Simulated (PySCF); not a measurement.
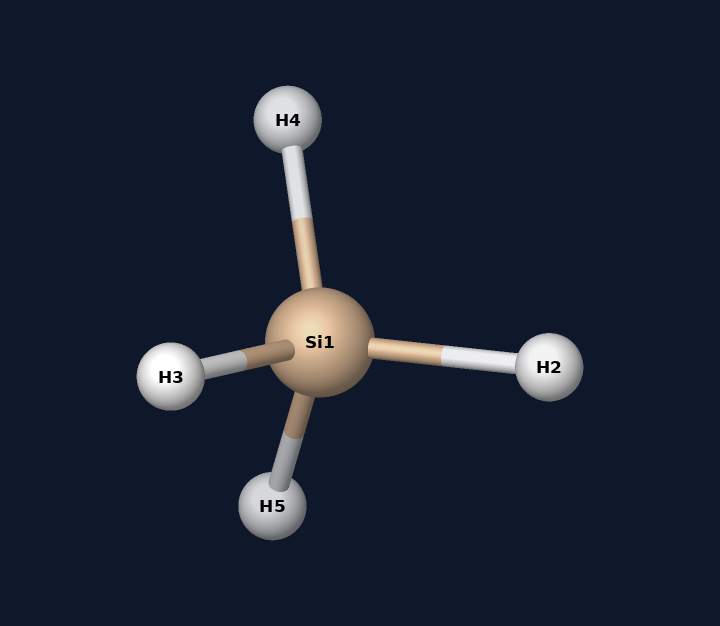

Atoms carry their numbers in the input. The geometry was computed by an optimisation with PBE0-D4/def2-TZVP. No frequency run is at hand to confirm it as a minimum.

Give the bond lengths.

| bond | length (Å) |
| --- | --- |
| Si1–H2 | 1.485 |
| Si1–H3 | 1.485 |
| Si1–H4 | 1.485 |
| Si1–H5 | 1.485 |

The PBE0-D4/def2-TZVP relaxation behind this (5 atoms in its input) took 3 s on 4 threads of Arm Neoverse V2. The host was shared with other jobs, which can slow a run.
